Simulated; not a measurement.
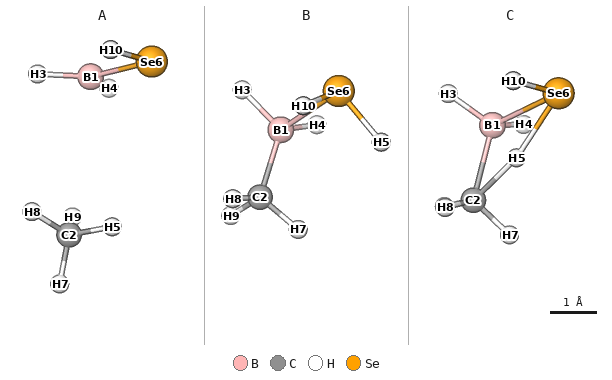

Three geometries of CH7BSe: a saddle point and the two minima that it joins, in shuffled order. Style: ball-and-stick. Shown from a free direction. Sticks join atoms that are closer than about 1.2 times the sum of their covalent radii (a little more with hydrogen).

Stationary points at PBE0-D4/def2-TZVP, single-point energies with PBE-QIDH, PBE-D4, CCSD(T), CCSD(T)/CBS (def2-TZVPP where no basis is named). The energies are electronic, without zero-point or thermal terms, and both ends are the minima reached downhill from the saddle, with any fragments still in contact. CCSD(T)/CBS stands for a frozen-core estimate: MP2 correlation extrapolated from def2-TZVPP and def2-QZVPP, CCSD(T) minus MP2 from the smaller set.

### Which frame is the transition state, what reaction does it lead through, and what barrier is to be expected?

Frame C is the saddle point. Counted by bonded pieces, B holds CH₇BSe and A holds BH₃Se + CH₄. From B over the saddle to A, a bond forms: C2–H5 (3.22 → 1.48 → 1.09 Å). Bonds break: B1–C2 (1.59 → 1.72 → 3.51 Å), H5–Se6 (1.47 → 1.74 → 3.72 Å). Bonds that stay but change much: B1–Se6 (2.17 → 2.20 → 1.90 Å). The saddle has one imaginary mode, 819i cm⁻¹. With PBE-QIDH the barrier is 0.87 eV from B and 1.45 eV from A, and A lies 0.57 eV below B.

```csv
level,barrier from B (eV),barrier from A (eV),A less B (eV)
PBE-QIDH,0.87,1.45,−0.57
PBE-D4,0.68,1.18,−0.49
CCSD(T),0.96,1.62,−0.66
CCSD(T)/CBS,0.91,1.60,−0.69
```

Against CCSD(T)/CBS, PBE-QIDH comes closest on the barrier from B (−0.04 eV) and PBE-D4 misses most (−0.23 eV).

Cost: 12 of the runs behind this (inputs of 10 atoms) took 1.4 to 83 s of wall time each (median 33 s), on 4 threads (processor not recorded). For example: PBE-D4/def2-TZVPP (3 runs), 1.4 to 1.5 s each; CCSD(T)/def2-TZVPP (3 runs), 63 to 69 s each; PBE0-D4/def2-TZVP vibrational analysis (3 runs), 78 to 83 s each. This isn't a like-for-like benchmark. The program was a development build.
